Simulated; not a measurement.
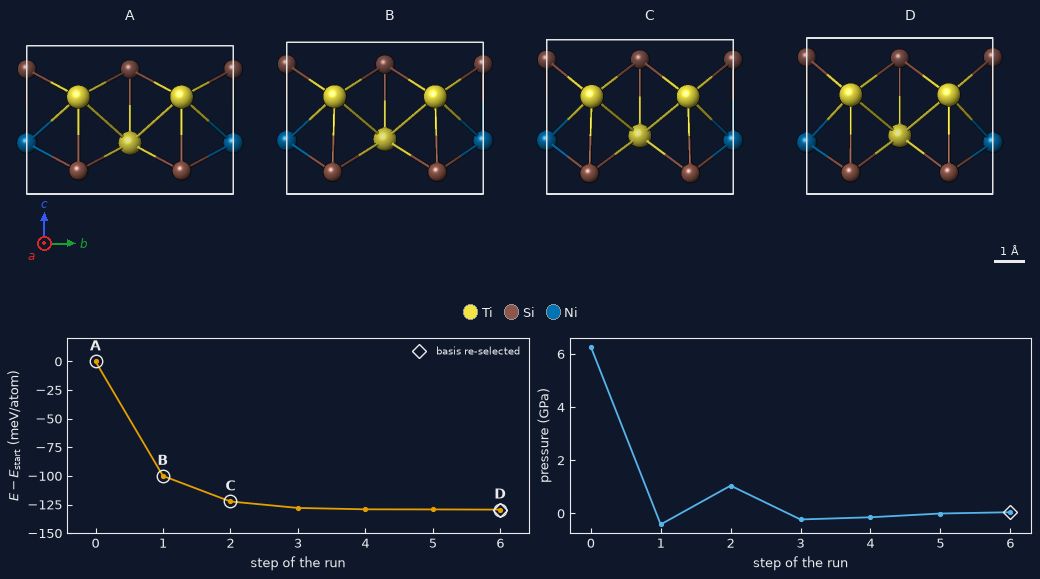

Frames of a relaxation of crystalline Ti3Si4Ni (a generated structure, set up in Pmm2) (coarse preliminary run), marked on the history of the run. A ball-and-stick model of the cell of the calculation, seen along the a axis.

Theory: DFT PBE, scalar-relativistic, plane waves, PAW. (plane-wave cutoff 420 eV; k-point mesh 6 × 4 × 4; occupations gaussian; smearing width 0.1 eV; collinear spin; cell and atoms relaxed; force threshold 0.04 eV/Å; at most 70 steps)

Q: Describe the path.

A: The energy falls by 129 meV per atom in 5 accepted moves (6 points after the start). The largest force component goes from 1.5 to 0.018 eV/Å. The pressure goes from 6.28 to 0.05 GPa. At 1 point the geometry stayed and the basis and grid were re-selected for the new cell (energy shift of 0.2 meV per atom at most each time). A Si atom moves most relative to the cell: 0.18 Å along +c. Largest moves by element: Si 0.18 Å, Ti 0.16 Å, Ni 0.07 Å. The drawn cell changes as follows: a 3.235 → 3.395 Å (+5.0 %), b 6.997 → 6.306 Å (−9.9 %), c 5.021 → 5.290 Å (+5.4 %); the volume changes by −0.3 %. Among the contacts that change: Si–Si 3.498 → 2.971 Å, Ti–Ti 3.498 → 2.983 Å, Ni–Si 2.501 → 2.890 Å, Si–Ti 2.520 → 2.671 Å. Among the angles between lasting bonds that change: Ti–Si–Ti 86.2° → 70.2°, Ti–Si–Ti 137.1° → 121.3°, Ti–Si–Ti 137.1° → 125.1°. The space group stays Pmm2 (No. 25). The program noted that the starting moments weren't kept. The run took 84 s on 4 threads of Arm Neoverse V2 (shared host), peak memory 0.63 GiB. Energy changes below include the shifts from bases selected anew. From step 0 to 1: Si atoms move most (0.13 Å), volume +2.0 %, energy −99.9 meV per atom. From step 1 to 2: a Si atom moves most (0.09 Å), volume −3.0 %, energy −22.3 meV per atom. From step 2 to 6: the Ni atom moves most (0.09 Å), volume +0.7 %, energy −7.1 meV per atom.

```json
{"step": "0", "E − E(0), meV/atom": "0.00", "largest force component, eV/Å": "1.4759", "pressure, GPa": "6.28", "volume, Å³/atom": "14.204", "note": ""}
{"step": "1", "E − E(0), meV/atom": "-99.94", "largest force component, eV/Å": "0.6577", "pressure, GPa": "-0.41", "volume, Å³/atom": "14.485", "note": ""}
{"step": "2", "E − E(0), meV/atom": "-122.25", "largest force component, eV/Å": "0.4698", "pressure, GPa": "1.05", "volume, Å³/atom": "14.054", "note": ""}
{"step": "3", "E − E(0), meV/atom": "-127.89", "largest force component, eV/Å": "0.2638", "pressure, GPa": "-0.22", "volume, Å³/atom": "14.193", "note": ""}
{"step": "4", "E − E(0), meV/atom": "-129.10", "largest force component, eV/Å": "0.0602", "pressure, GPa": "-0.14", "volume, Å³/atom": "14.175", "note": ""}
{"step": "5", "E − E(0), meV/atom": "-129.18", "largest force component, eV/Å": "0.0183", "pressure, GPa": "0.00", "volume, Å³/atom": "14.158", "note": ""}
{"step": "6", "E − E(0), meV/atom": "-129.36", "largest force component, eV/Å": "0.0181", "pressure, GPa": "0.05", "volume, Å³/atom": "14.158", "note": "same geometry, new basis"}
```
